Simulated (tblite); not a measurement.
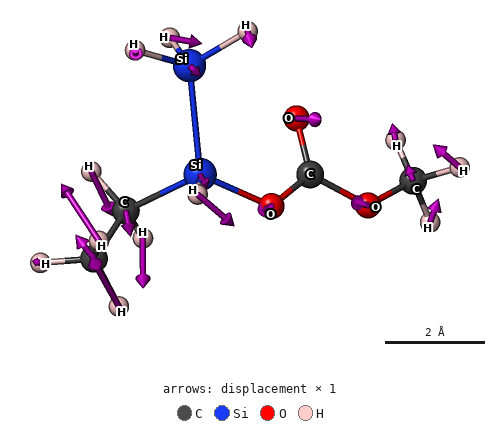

A relaxation of C$_{4}$H$_{12}$O$_{3}$Si$_{2}$. The starting structure is drawn; purple arrows show the displacements, at their true length. The two geometries are superimposed by the best rigid fit.

A ball-and-stick model, seen at a tilt.

These are results of GFN2-xTB geometry optimisation, gas phase (tblite 0.8.0), not measurements. 

**Which element moves most?**

Hydrogen: up to 1.66 Å, against 1.01 Å for oxygen.

**What did the optimiser do to the structure, and how much energy did it gain?**

The atom that moves furthest after the best rigid fit is an H atom (1.66 Å). Largest moves by element: H 1.66 Å, O 1.01 Å, C 0.64 Å, Si 0.39 Å. Near-neighbour distances that change, for instance: Si–Si 2.214 → 2.311 Å, C–O 1.368 → 1.299 Å, C–O 1.391 → 1.331 Å, C–O 1.258 → 1.205 Å. Among the angles between lasting bonds that change: C–Si–O 111.7° → 100.4°, Si–Si–H 105.5° → 116.7°, C–Si–Si 107.9° → 118.4°. Among other motions, groups turn about C–Si by about 65°, C–O by about 60°, O–Si by about 55°. After 173 geometry steps the energy has fallen by 115.3 kJ/mol. Cost: 2.5 s on 1 thread of Intel(R) Xeon(R) Platinum 8488C, on a shared host.
